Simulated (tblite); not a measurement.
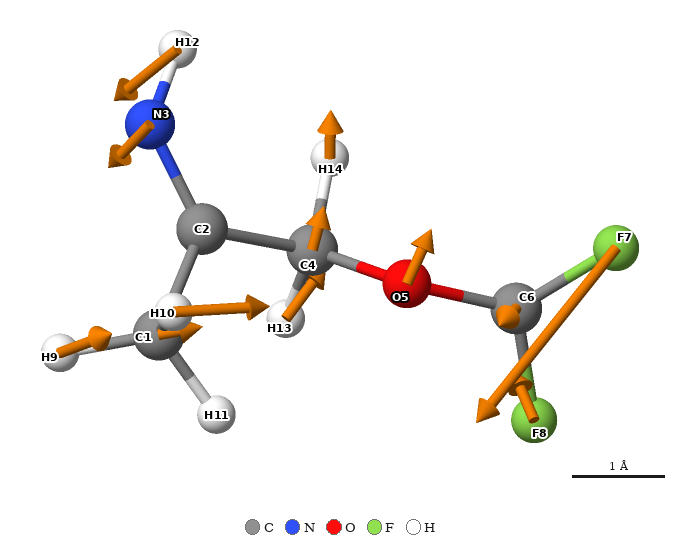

A relaxation of C4H6F2NO (multiplicity 2). The starting structure is drawn; orange arrows show the displacements, at their true length. The two geometries are superimposed by the best rigid fit.

A ball-and-stick model, seen at a tilt.

Method: tblite, GFN2-xTB geometry optimisation, gas phase. 

Atoms of which element are displaced furthest, and by how much?

Fluorine: up to 2.56 Å, against 1.08 Å for hydrogen.

What happened in the run?

The atom that moves furthest after the best rigid fit is F7 (2.56 Å). Largest moves by element: F 2.56 Å, H 1.08 Å, N 0.80 Å, O 0.66 Å, C 0.50 Å. Near-neighbour distances that change, for instance: C4–O5 1.398 → 1.452 Å, O5–C6 1.353 → 1.304 Å, C1–H10 1.131 → 1.089 Å, C4–H14 1.123 → 1.094 Å. Bond angles that change, for instance: F7–C6–F8 117.2° → 107.5°, C2–C4–O5 104.9° → 112.8°, C2–N3–H12 123.4° → 117.0°. Among other motions, groups turn about O5–C6 by about 125°, C4–O5 by about 70°, C1–C2 by about 55°. Over 116 geometry steps the energy falls by 14.5 kcal/mol. Cost: 0.47 s on 1 thread of Arm Neoverse V2 (shared host).
